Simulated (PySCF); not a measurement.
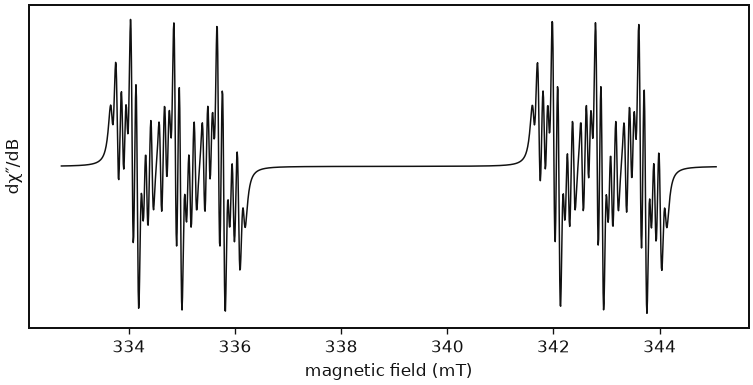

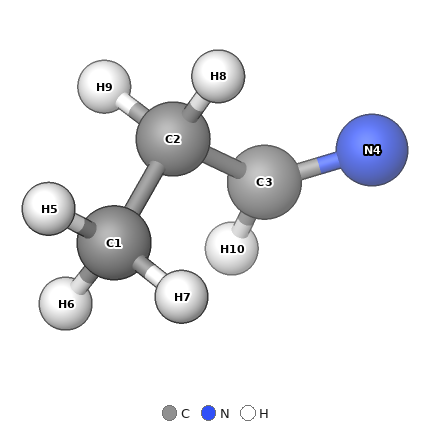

First-order isotropic EPR spectrum (fast tumbling, first derivative) of C₃H₆N, SMILES CCC=[N], doublet at 9.50 GHz, Lorentzian lines of 0.12 mT full width at half height, from computed g and hyperfine couplings (B3LYP/pcH-1 (IGLO-III on C and IGLO-III on N) with PySCF 2.14.0, at a PBE0-D3(BJ)/def2-SVP geometry (no frequency check), gas phase); values of one conformer, averaged over methyl-type rotors alone; other conformers aren't averaged in; no vibrational averaging; dilute isotopes left out. The SMILES is one Lewis form and needn't show where the spin sits.

**Which couplings does the calculation give? The spectrum shows the sizes of those above the line width, not their signs.**

| nuclei | isotope | a (mT) | a (MHz) |
| --- | --- | --- | --- |
| H10 | ¹H | 7.94 | 222.7 |
| N4 | ¹⁴N | 0.82 | 22.9 |
| H8 | ¹H | −0.28 | −8.0 |
| H9 | ¹H | −0.27 | −7.6 |
| H5, H6, H7 | ¹H | 0.10 | 2.7 |

**What is the g value, and how wide is the spectrum?**

g_iso = 2.0028, which centres the spectrum at 338.9 mT; it spans 10.4 mT.

Time and hardware: the PySCF run behind this (10 atoms in its input) took 20 s on one thread (processor not recorded).
